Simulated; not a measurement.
**Run report: LuAu, single-point calculation**

- system: LuAu (2 atoms in the cell)
- method: DFT PBE, scalar-relativistic, plane waves, PAW, no spin polarisation

It belongs to a series of runs on one base structure; here: bands on a fine mesh, Fermi surface. Figures and captions count atoms from 1; the log counts them from 0 in places.

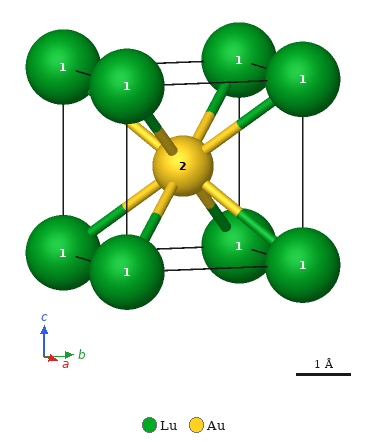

Figure 1. The structure (ball-and-stick view of the cell of the calculation, seen slightly off an axis; atoms are numbered from 1 in the order of the input). An atom can appear more than once, as a periodic image. Near neighbours in the periodic cell (some may lie outside the picture): Lu has 8 Au at 3.03 Å; Au has 8 Lu at 3.03 Å.

The input
```yaml
crystal:
  lattice:
    - [3.495498976, 0.0, 0.0]
    - [0.0, 3.495498976, 0.0]
    - [0.0, 0.0, 3.495498976]
  atoms:
    - { symbol: Lu, position: [0.0, 0.0, 0.0] }
    - { symbol: Au, position: [0.5, 0.5, 0.5] }
basis:
  ecutwfc: 420
  ecutrho_ratio: 4
kpoints:
  mp_grid: { grid: [10, 10, 10] }
hamiltonian:
  xc: pbe
scf:
  occupations: { method: gaussian, width: 0.05 }
output:
  forces: true
  stress: true
  eigenvalues: true
  eigenstates:
    nscf_kmesh: { grid: [18, 18, 18] }
    de_dk: true
    e_range: [-2.5, 2.5]
  write_density: true
  write_potential: true
  elf: true
  volumetric_format: npy
```

Launch command:
```bash
dft run input.yaml --threads 4 --pin off --max-ram 9216MiB --backend cpu --events-out ev --progress --plain --runs-dir out
```

Log
```
Engine: dft, aarch64-unknown-linux-gnu
Pseudopotentials: kind: paw
Pseudopotential: Lu, paw, valence charge 25, recommended cutoff 420 eV (normal), Lu.paw
Pseudopotential: Au, paw, valence charge 19, recommended cutoff 420 eV (normal), Au.paw
Functional definition: PBE
  parameter kappa = 0.804
  parameter beta = 0.06672455060314922
  exchange = pbe_x(kappa = kappa, mu = beta*pi^2/3)
  correlation = pbe_c(beta = beta)
Crystal: 2 atoms, lattice volume = 42.710 Å³
Basis set: ecut = 420 eV, 847 PW (Γ), exchange–correlation on 48×48×48 points (8 copies of the dense FFT grid, shifted against one another)
Bands: 27, of which v1, the nominal top of the filled ones, is band 22 counted from 1 (21 counted from 0)
Symmetry: 48 space group operations
Space group: Pm-3m (ITA 221), of the structure as read, at distance tolerance 3.5e-5 Å
k-points: 56 of 1000
Non-local potential: Lu, projectors of the file, l = 0: 3, l = 1: 2, l = 2: 2, l = 3: 3
Non-local potential: Au, projectors of the file, l = 0: 3, l = 1: 2, l = 2: 2, l = 3: 1
PAW form: soft (Blöchl's): semilocal exchange-correlation on the pseudo side does not see the compensation charge
PAW one-centre angular grid: Lu, 590 points (default); XC on 64 Gauss nodes
PAW one-centre angular grid: Au, 590 points (default); XC on 64 Gauss nodes
Initial density: superposition of atomic densities (neutral atoms: chi_scale 0, normalization atom), corrected by the library's trained network
Initial wavefunctions: pseudopotential atomic-orbital guess
Functional: x = pbe(κ = 0.804, μ = 0.2195149727645171), c = pbe(β = 0.06672455060314922)
SCF iter   1: F=—  HF=-27883.464597 eV  |F-HF|=—  |Δ(HF+E_count)|=         —  Δρ=1.74e-3  dr2=1.24e-3  ethr=1.77e-3  ⟨swp⟩=5.4  Hψ=7768  notcnv=0
preconditioner: auto → Resta (q_TF=auto, 2.742 Å⁻¹)  ε∞=8.5  [insulator: Δε(μ)=0.056 eV  Ē_g=12.072 eV  σ=0.050 eV  W_gap=0.57  n_scr=18 (ndim 8)  ℏωp=33.1 eV  f_vac=0.000  D(μ)=0.85/eV (n_scr^D=6)  ε∞_Penn≈8.5]
SCF iter   2: F=—  HF=-27883.463585 eV  |F-HF|=—  |Δ(HF+E_count)|=   1.01e-3  Δρ=7.63e-4  dr2=1.93e-4  ethr=2.82e-6  ⟨swp⟩=3.4  Hψ=4208  notcnv=0  defer=6
SCF iter   3: F=—  HF=-27883.463579 eV  |F-HF|=—  |Δ(HF+E_count)|=   5.64e-6  Δρ=4.91e-4  dr2=1.22e-4  ethr=4.39e-7  ⟨swp⟩=2.9  Hψ=3358  notcnv=0  defer=6
SCF iter   4: F=—  HF=-27883.463562 eV  |F-HF|=—  |Δ(HF+E_count)|=   1.78e-5  Δρ=2.41e-4  dr2=2.43e-5  ethr=2.77e-7  ⟨swp⟩=2.1  Hψ=2525  notcnv=0  defer=6
SCF iter   5: F=—  HF=-27883.463535 eV  |F-HF|=—  |Δ(HF+E_count)|=   2.71e-5  Δρ=6.89e-5  dr2=9.28e-7  ethr=5.52e-8  ⟨swp⟩=2.0  Hψ=2525  notcnv=0  defer=6
SCF iter   6: F=—  HF=-27883.463537 eV  |F-HF|=—  |Δ(HF+E_count)|=   2.07e-6  Δρ=1.29e-5  dr2=4.15e-8  ethr=2.11e-9  ⟨swp⟩=2.7  Hψ=2715  notcnv=0  defer=6
SCF iter   7: F=—  HF=-27883.463537 eV  |F-HF|=—  |Δ(HF+E_count)|=   7.05e-8  Δρ=4.80e-6  dr2=4.99e-9  ethr=9.43e-11  ⟨swp⟩=2.6  Hψ=2783  notcnv=0  defer=6
SCF iter   8: F=—  HF=-27883.463537 eV  |F-HF|=—  |Δ(HF+E_count)|=   1.08e-8  Δρ=1.13e-6  dr2=2.98e-10  ethr=1.13e-11  ⟨swp⟩=2.6  Hψ=2803  notcnv=0  defer=6
SCF iter   9: F=—  HF=-27883.463537 eV  |F-HF|=—  |Δ(HF+E_count)|=  1.02e-10  Δρ=1.93e-7  dr2=1.63e-11  ethr=1.00e-12  ⟨swp⟩=2.1  Hψ=2618  notcnv=0  defer=6
SCF iter  10: F=-27883.463537 eV  HF=-27883.463537 eV  |F-HF|=0.00e0  |Δ(HF+E_count)|=    0.00e0  Δρ=6.09e-8  dr2=1.00e-12  ethr=1.00e-12  ⟨swp⟩=10.6  Hψ=10024  notcnv=0
SCF 1 converged in 10 iterations: F = -27883.463537 eV  dr2 = 1.00e-12
  greatest PAW one-centre occupation: 1.000 electrons in one spin orbital (limit 2), on the Au atom at site 1 (counted from 0), in its partial waves of l = 0
```

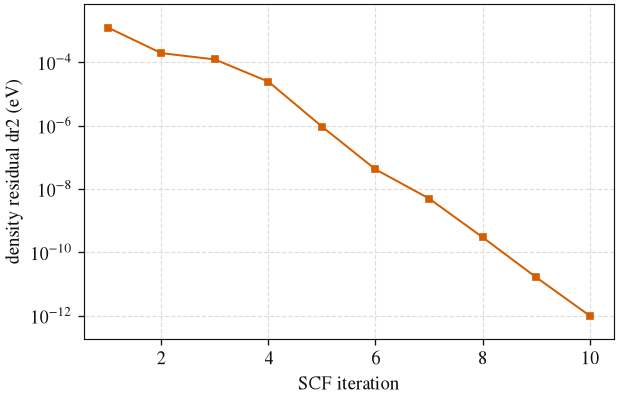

Figure 2. Convergence of the self-consistent field: density residual dr2 against the SCF iteration. The residual falls at every step.

```
NSCF: frozen V_eff on 220 k-points
SCF converged after 10 iterations
Free energy (F): -27883.463537 eV
Harris-Foulkes:  -27883.463537 eV  (|F-HF|=0.00e0)
Internal energy: -27883.462502 eV  (E = F + TS)
E sigma→0 (E₀):  -27883.463020 eV
Entropy (-TS):   -0.001034 eV (-0.517 meV/atom)
Fermi energy:    18.163234 eV
--- Per-component energies (eV) ---
  E_band       = -171.666561
  E_kinetic    = 1023.709208
  E_local      = -8091.404894  (includes V_loc(G=0)·N_el)
  E_nonlocal   = 646.941194
  E_hartree    = 3396.125812
  E_xc         = -448.078014
  E_vxc        = -536.008402  (∫ρ·V_xc dr)
  E_paw        = -17079.285114  (= ΣΔE_a)
  E_vpaw       = -7.156644  (= ΣTr[D̂ρ^β])
  E_aug_tail   = 0.001445  (compensation charges beyond the density's cutoff)
  E_ewald      = -7331.472140
  E_smearing   = -0.001034  (= −TS)
  E_closure    = 0.000000  (closes the sum)
  Σ components = -27883.463537   (vs F -27883.463537, Δ=0.00e0)
--- Forces (eV/Å), atoms counted from 1 ---
  atom   1  Lu    -0.00000000    -0.00000000    -0.00000000
  atom   2  Au     0.00000000     0.00000000    -0.00000000
  max |Σ_I F_I| component: 5.61e-29 eV/Å
--- Stress (GPa, compression-positive) ---
        3.463584       0.000000       0.000000
        0.000000       3.463584       0.000000
        0.000000       0.000000       3.463584
  P = ⅓ Tr σ = 3.4636 GPa (34.636 kbar)
--- Band table (eV; the first three rows and the last of 56) ---
  k-point 0: bands = ["-88.0843", "-39.4837", "-39.4837", "-39.4837", "-38.4029", "-8.9916", "-8.9916", "-8.9916", "9.7633", "12.2830", "12.2830", "12.8565", "12.8565", "12.8565", "12.8638", "12.8638", "12.8638", "12.8894", "13.6403", "13.6403", "13.6403", "19.4412", "19.4412", "23.4338", "23.4338", "23.4338", "24.0485"]
  k-point 1: bands = ["-88.0843", "-39.4850", "-39.4836", "-39.4836", "-38.4017", "-9.0169", "-8.9901", "-8.9901", "9.9382", "12.2999", "12.3682", "12.8479", "12.8479", "12.8605", "12.8630", "12.8630", "12.8713", "12.8816", "13.6331", "13.6331", "13.6763", "19.3461", "19.3975", "22.4258", "22.4258", "23.3183", "23.3728"]
  k-point 2: bands = ["-88.0842", "-39.4884", "-39.4834", "-39.4834", "-38.3985", "-9.0825", "-8.9860", "-8.9860", "10.4422", "12.3387", "12.5983", "12.8147", "12.8147", "12.8301", "12.8561", "12.8711", "12.8711", "12.9575", "13.6168", "13.6168", "13.7654", "18.9318", "19.0935", "21.3741", "21.3741", "22.5333", "23.2144"]
  k-point 55: bands = ["-88.0838", "-39.4919", "-39.4919", "-39.4919", "-38.3777", "-9.1874", "-9.1874", "-9.1874", "12.8016", "12.8517", "12.8517", "12.8517", "12.8924", "12.8924", "12.8924", "12.8952", "12.8952", "12.8952", "14.4270", "14.4270", "16.4751", "16.4751", "16.4751", "18.6463", "24.5669", "24.5669", "25.1887"]
--- Fermi surface from the table of eigenstates, both spin states counted (twice the sheets' area in a run without spin) ---
  How far the three rows differ hints at the mesh's error and does not bound it.
  reading                E - E_F (eV)   area (Å⁻²)  resistivity times mean free path along x, y, z (Ω·m²), under one mean free path over the surface
  by tetrahedra                0.0100       26.282  1.1632e-15  1.1632e-15  1.1632e-15
  by the states' slopes  not read: the table lacks a row of a band that the level cuts (widen output.eigenstates.e_range, raise output.eigenstates.top_band)
  on every second point       -0.0033       24.534  1.2461e-15  1.2461e-15  1.2461e-15
```

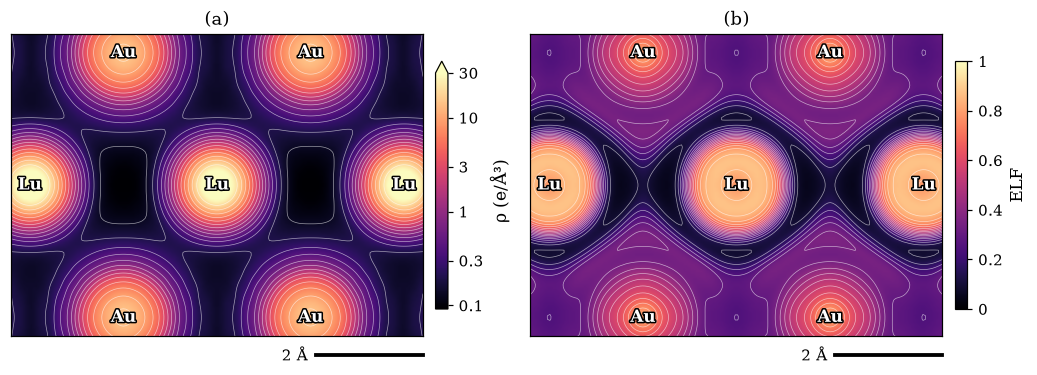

Figure 3. (a) valence charge density (pseudo); (b) ELF on the (011̄) plane of the conventional cell. The section cuts through Lu and Au sites. Lu–Au (3.03 Å): ρ is about 0.22 e/Å³ halfway; the ELF is about 0.25 at the midpoint (a largely ionic contact). Away from the nuclei the density in this plane falls to 0.09 e/Å³ at its lowest. The strong features right at Lu and Au lie inside the PAW spheres (semicore, d or f shells) and say nothing about bonding. Core electrons are frozen (PAW), so the fields are smoothed inside the atomic spheres.

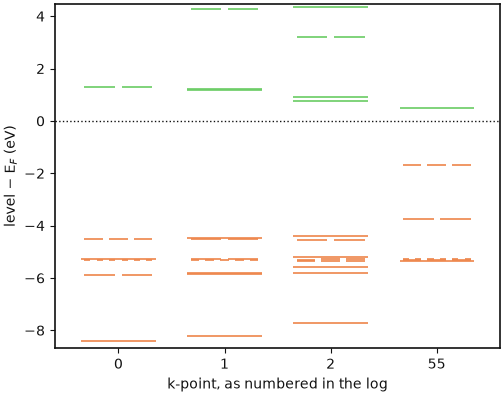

Figure 4. Kohn–Sham levels near the Fermi level (dotted) at the few k-points that the log prints; levels within 0.02 eV of each other stand side by side. The system is metallic on the full mesh.

Key numbers

```tsv
quantity	value
outcome	converged
space group (tolerance 0.01 Å)	Pm-3m (221)
electrons treated	44
free energy	−27883.4635 eV
Fermi energy	18.163 eV
gap on the k-point mesh	none (metallic)
pressure	3.46 GPa
largest force (length of the vector)	under 0.001 eV/Å
hardware	4 threads of Arm Neoverse V1, 24 GiB of memory available, shared host
wall time	4 s (CPU time 15 s)
peak memory	0.42 GiB
```

Spin–orbit coupling is left out, which matters for Au.
